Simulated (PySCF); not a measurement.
# C₇H₁₂O: magnetic properties

Aim: compute the magnetic properties of C₇H₁₂O (`C=CC(=C)[C@H](C)OC`).

Programs: PySCF 2.14.0, with routines of our own; each step states its level. All values are computed. Atoms count from 0.

### 1 The system as given

20 atoms, charge 0, multiplicity 1; geometry from: GFN2-xTB.

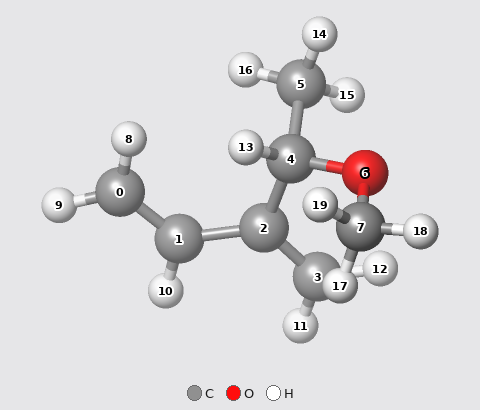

The starting geometry (carbon grey, oxygen red, hydrogen white).

### 2 Magnetic properties: GIAO PBE/pcSseg-1

What the job is given:

```
{"job": {"kind": "mag", "xc": "PBE", "basis": "pcSseg-1", "isotopologues": 2}, "charge": 0, "multiplicity": 1}
C     -2.030365    -0.774675     1.466624
C     -1.912999    -0.345579     0.215158
C     -0.711509     0.162396    -0.431607
C     -0.763694     0.647880    -1.671691
C      0.598534     0.173364     0.336205
C      0.702659     1.457452     1.159720
O      1.731488     0.131960    -0.513833
C      1.965362    -1.125991    -1.088046
H     -1.207714    -0.797983     2.160473
H     -2.975283    -1.122201     1.848595
H     -2.789683    -0.346136    -0.421471
H     -1.679369     0.667327    -2.238434
H      0.116592     1.039011    -2.152187
H      0.633492    -0.701361     1.006248
H      1.632106     1.460445     1.722656
H      0.698286     2.311595     0.488469
H     -0.138362     1.534714     1.842755
H      1.131359    -1.445993    -1.723828
H      2.864560    -1.025924    -1.693019
H      2.129390    -1.889623    -0.315823
```

With the program's defaults for keys left out, this is: GIAO PBE/pcSseg-1 magnetisability, rotational g tensor and spin-rotation constants, non-relativistic, gas phase.

Started as:

```sh
OMP_NUM_THREADS=1 python excited_run.py task.json out
```

The driver reads the jobs from task.json and runs them one after another.

Output:

```text
coarse grid: 16128 points
cycle   1  E = -348.4105630386  dE =  7.037e-01  |g| = 7.884e-01  |ddm| = 3.996e+00
cycle   2  E = -348.1500321374  dE =  2.605e-01  |g| = 1.363e+00  |ddm| = 2.599e+00
cycle   3  E = -348.5433770375  dE = -3.933e-01  |g| = 2.543e-01  |ddm| = 2.046e+00
cycle   4  E = -348.5559450118  dE = -1.257e-02  |g| = 5.657e-02  |ddm| = 2.783e-01
cycle   5  E = -348.5559891062  dE = -4.409e-05  |g| = 5.157e-02  |ddm| = 8.965e-02
cycle   6  E = -348.5567438821  dE = -7.548e-04  |g| = 1.013e-02  |ddm| = 5.394e-02
cycle   7  E = -348.5567716503  dE = -2.777e-05  |g| = 2.728e-03  |ddm| = 1.202e-02
cycle   8  E = -348.5567733826  dE = -1.732e-06  |g| = 8.769e-04  |ddm| = 2.668e-03
final grid: 154128 points
cycle   9  E = -348.6382954794  dE = -3.576e-05  |g| = 2.052e-02  |ddm| = 5.976e-02
cycle  10  E = -348.6381187541  dE =  1.767e-04  |g| = 3.670e-02  |ddm| = 4.606e-02
cycle  11  E = -348.6383787657  dE = -2.600e-04  |g| = 5.256e-03  |ddm| = 3.403e-02
cycle  12  E = -348.6383846057  dE = -5.840e-06  |g| = 8.080e-04  |ddm| = 5.751e-03
cycle  13  E = -348.6383847145  dE = -1.088e-07  |g| = 5.128e-04  |ddm| = 1.123e-03
cycle  14  E = -348.6383847891  dE = -7.455e-08  |g| = 1.015e-04  |ddm| = 5.467e-04
cycle  15  E = -348.6383847913  dE = -2.171e-09  |g| = 4.886e-05  |ddm| = 1.366e-04
cycle  16  E = -348.6383847919  dE = -6.087e-10  |g| = 1.363e-05  |ddm| = 5.199e-05
converged SCF energy = -348.6383847919

Magnetisability tensor (1e-30 J/T^2)
    -1074.72       68.96       51.63
       68.96    -1463.69     -137.95
       51.63     -137.95    -1168.87
isotropic -1235.76   principal values   -1533.27  -1122.31  -1051.70
isotropic susceptibility -74.419 1e-6 cm^3/mol

Inertial axes            a          b          c
rot. const./GHz      2.7679     1.4702     1.3180
chi total           -67.276    -73.747    -82.234
chi diamagnetic    -577.374   -949.666  -1050.388
chi paramagnetic    510.098    875.918    968.154
quadrupole/D A        0.008      1.272     -1.280
g nuclear            0.6356     0.5942     0.5960
g electronic        -0.6633    -0.6050    -0.5995
g total             -0.0277    -0.0107    -0.0034

Spin-rotation constants (kHz, H = +C I.J)
atom  isotope        aa         bb         cc
  8     1H       -0.165      0.033     -0.118
  9     1H        0.218     -0.158     -0.128
 10     1H       -0.075      0.033     -0.125
 11     1H       -0.095      0.009     -0.127
 12     1H        0.193     -0.161     -0.103
 13     1H       -0.271     -0.129      0.056
 14     1H       -0.165     -0.039     -0.138
 15     1H       -0.316     -0.149      0.023
 16     1H        0.034     -0.134     -0.153
 17     1H       -0.148      0.018     -0.143
 18     1H        0.158     -0.151     -0.141
 19     1H       -0.258     -0.116      0.015
  0    13C*       1.133      0.435      0.239
  1    13C*       1.214      0.534      0.295
  2    13C*       1.377      0.495      0.316
  3    13C*       1.116      0.451      0.265
  4    13C*       0.561      0.400      0.348
  5    13C*       0.486      0.219      0.212
  6    17O*      -0.217     -0.151     -0.131
  7    13C*       0.667      0.307      0.235
* in the singly substituted isotopologue

Isotopologues: g along a, b, c
2H    at 8,9,10,11,12,1    -0.0216    -0.0092    -0.0029
13C   at 0                 -0.0276    -0.0107    -0.0032
```

Run time: 30 s. Hardware: 1 thread of AMD EPYC 9R45, shared host; peak memory 0.7 GiB.

Key values:

```tsv
quantity	value
magnetisability	-1236·10⁻³⁰ J/T²
molar susceptibility	-74.4·10⁻⁶ cm³/mol
rotational g (a, b, c)	-0.0277, -0.0107, -0.0034
```

### 3 Magnetic properties: GIAO PBE/3-21G

The job, as its differences from that of step 2:

```diff
@@ -1,2 +1,2 @@
-{"job": {"kind": "mag", "xc": "PBE", "basis": "pcSseg-1", "isotopologues": 2}, "charge": 0, "multiplicity": 1}
+{"job": {"kind": "mag", "xc": "PBE", "basis": "3-21G", "scf": {"conv": 1e-07}}, "charge": 0, "multiplicity": 1}
 C     -2.030365    -0.774675     1.466624
```

Method: GIAO PBE/3-21G magnetisability, rotational g tensor and spin-rotation constants, non-relativistic, gas phase.

Output:

```text
final grid: 154128 points
cycle   1  E = -346.6602659401  dE =  5.628e-01  |g| = 6.672e-01  |ddm| = 4.271e+00
cycle   2  E = -346.4865685889  dE =  1.737e-01  |g| = 1.143e+00  |ddm| = 2.511e+00
cycle   3  E = -346.7535626701  dE = -2.670e-01  |g| = 1.996e-01  |ddm| = 1.797e+00
cycle   4  E = -346.7620939963  dE = -8.531e-03  |g| = 4.968e-02  |ddm| = 2.848e-01
cycle   5  E = -346.7620069609  dE =  8.704e-05  |g| = 5.243e-02  |ddm| = 1.049e-01
cycle   6  E = -346.7628243674  dE = -8.174e-04  |g| = 5.541e-03  |ddm| = 5.790e-02
cycle   7  E = -346.7628300720  dE = -5.705e-06  |g| = 3.562e-03  |ddm| = 9.155e-03
cycle   8  E = -346.7628333307  dE = -3.259e-06  |g| = 9.125e-04  |ddm| = 4.064e-03
cycle   9  E = -346.7628335532  dE = -2.226e-07  |g| = 8.488e-05  |ddm| = 1.176e-03
cycle  10  E = -346.7628335553  dE = -2.080e-09  |g| = 2.094e-05  |ddm| = 1.559e-04
converged SCF energy = -346.7628335553

Magnetisability tensor (1e-30 J/T^2)
    -1128.83       62.75       42.83
       62.75    -1491.23     -135.12
       42.83     -135.12    -1211.36
isotropic -1277.14   principal values   -1558.65  -1162.26  -1110.50
isotropic susceptibility -76.911 1e-6 cm^3/mol

Inertial axes            a          b          c
rot. const./GHz      2.7679     1.4702     1.3180
chi total           -70.099    -76.588    -84.046
chi diamagnetic    -575.353   -947.555  -1048.074
chi paramagnetic    505.255    870.967    964.028
quadrupole/D A        0.225      1.336     -1.561
g nuclear            0.6356     0.5942     0.5960
g electronic        -0.6570    -0.6016    -0.5969
g total             -0.0214    -0.0073    -0.0009

Spin-rotation constants (kHz, H = +C I.J)
atom  isotope        aa         bb         cc
  8     1H       -0.184      0.018     -0.128
  9     1H        0.185     -0.167     -0.139
 10     1H       -0.104      0.017     -0.136
 11     1H       -0.115     -0.007     -0.138
 12     1H        0.165     -0.167     -0.114
 13     1H       -0.288     -0.141      0.044
 14     1H       -0.183     -0.051     -0.145
 15     1H       -0.330     -0.157      0.014
 16     1H        0.016     -0.148     -0.160
 17     1H       -0.168      0.006     -0.152
 18     1H        0.131     -0.158     -0.149
 19     1H       -0.281     -0.130      0.006
  0    13C*       0.904      0.350      0.183
  1    13C*       0.970      0.417      0.226
  2    13C*       1.083      0.388      0.243
  3    13C*       0.895      0.362      0.208
  4    13C*       0.428      0.315      0.279
  5    13C*       0.360      0.164      0.161
  6    17O*      -0.174     -0.113     -0.093
  7    13C*       0.523      0.237      0.179
* in the singly substituted isotopologue
```

Wall time 8.8 s (1 thread of AMD EPYC 9R45, shared host); peak memory 0.45 GiB.

From this job:

```tsv
quantity	value
magnetisability	-1277·10⁻³⁰ J/T²
molar susceptibility	-76.9·10⁻⁶ cm³/mol
rotational g (a, b, c)	-0.0214, -0.0073, -0.0009
```

### 4 Magnetic properties: GIAO B97-D/def2-SVP

The job, as its differences from that of step 3:

```diff
@@ -1,2 +1,2 @@
-{"job": {"kind": "mag", "xc": "PBE", "basis": "3-21G", "scf": {"conv": 1e-07}}, "charge": 0, "multiplicity": 1}
+{"job": {"kind": "mag", "xc": "B97-D", "basis": "def2-SVP", "scf": {"diis": false, "max_cycle": 74}}, "charge": 0, "multiplicity": 1}
 C     -2.030365    -0.774675     1.466624
```

Method: GIAO B97-D/def2-SVP magnetisability, rotational g tensor and spin-rotation constants, non-relativistic, gas phase.

Output:

```text
final grid: 154128 points
cycle   1  E = -348.4822768844  dE =  6.257e-01  |g| = 7.488e-01  |ddm| = 4.682e+00
cycle   2  E = -348.2421645536  dE =  2.401e-01  |g| = 1.307e+00  |ddm| = 2.818e+00
cycle   3  E = -347.6398540091  dE =  6.023e-01  |g| = 2.168e+00  |ddm| = 3.691e+00
cycle   4  E = -339.4490299426  dE =  8.191e+00  |g| = 4.346e+00  |ddm| = 1.687e+01
cycle   5  E = -267.9449615295  dE =  7.150e+01  |g| = 1.423e+01  |ddm| = 3.100e+01
cycle   6  E = -97.7315598654  dE =  1.702e+02  |g| = 2.146e+01  |ddm| = 1.783e+02
cycle   7  E = -71.3647262997  dE =  2.637e+01  |g| = 2.010e+01  |ddm| = 1.808e+02
cycle   8  E = 70.6478108678  dE =  1.420e+02  |g| = 2.046e+01  |ddm| = 7.115e+01
cycle   9  E = 11.3710156498  dE = -5.928e+01  |g| = 1.865e+01  |ddm| = 7.590e+01
cycle  10  E = 48.6657579159  dE =  3.729e+01  |g| = 1.980e+01  |ddm| = 7.288e+01
[... 54 cycles left out ...]
cycle  65  E = 13.3822653588  dE = -3.481e+01  |g| = 1.898e+01  |ddm| = 7.227e+01
cycle  66  E = 48.1910111376  dE =  3.481e+01  |g| = 1.969e+01  |ddm| = 7.227e+01
cycle  67  E = 13.3822653588  dE = -3.481e+01  |g| = 1.898e+01  |ddm| = 7.227e+01
cycle  68  E = 48.1910111376  dE =  3.481e+01  |g| = 1.969e+01  |ddm| = 7.227e+01
cycle  69  E = 13.3822653588  dE = -3.481e+01  |g| = 1.898e+01  |ddm| = 7.227e+01
cycle  70  E = 48.1910111376  dE =  3.481e+01  |g| = 1.969e+01  |ddm| = 7.227e+01
cycle  71  E = 13.3822653588  dE = -3.481e+01  |g| = 1.898e+01  |ddm| = 7.227e+01
cycle  72  E = 48.1910111376  dE =  3.481e+01  |g| = 1.969e+01  |ddm| = 7.227e+01
cycle  73  E = 13.3822653588  dE = -3.481e+01  |g| = 1.898e+01  |ddm| = 7.227e+01
cycle  74  E = 48.1910111376  dE =  3.481e+01  |g| = 1.969e+01  |ddm| = 7.227e+01
SCF not converged, last energy = 48.1910111376
```

It took 83 s on 1 thread of AMD EPYC 9R45, shared host; peak memory 0.57 GiB.

Diagnosis: The SCF swings between two densities 34.81 Eh apart: plain iteration without DIIS overshoots. Cure: turn DIIS on. Numbers printed on the way are no properties of the molecule.

### 5 The levels compared

```tsv
level	ξ (10⁻³⁰ J/T²)	g(a)	g(b)	gap (eV)	functions	time
GIAO PBE/pcSseg-1	-1236	-0.0277	-0.0107	4.01	196	30 s
GIAO PBE/3-21G	-1277	-0.0214	-0.0073	3.91	96	8.8 s
```

### 6 Outcome

| quantity | value |
| --- | --- |
| magnetisability (step 2, GIAO PBE/pcSseg-1) | -1236·10⁻³⁰ J/T² |
| molar susceptibility (step 2, GIAO PBE/pcSseg-1) | -74.4·10⁻⁶ cm³/mol |
| rotational g (a, b, c) (step 2, GIAO PBE/pcSseg-1) | -0.0277, -0.0107, -0.0034 |
| magnetisability over the levels | -1277 to -1236·10⁻³⁰ J/T² |
| runs | 1 failed, 0 ended on unsound input |

**Reading.** The magnetisability spreads by 3.3 % over 2 levels, from GIAO PBE/3-21G (8.8 s) to GIAO PBE/pcSseg-1 (30 s); the runs took 8.8 s to 30 s. Two levels can agree by chance, so this spread shows no convergence. Vibrational averaging and real surroundings are missing from these values.
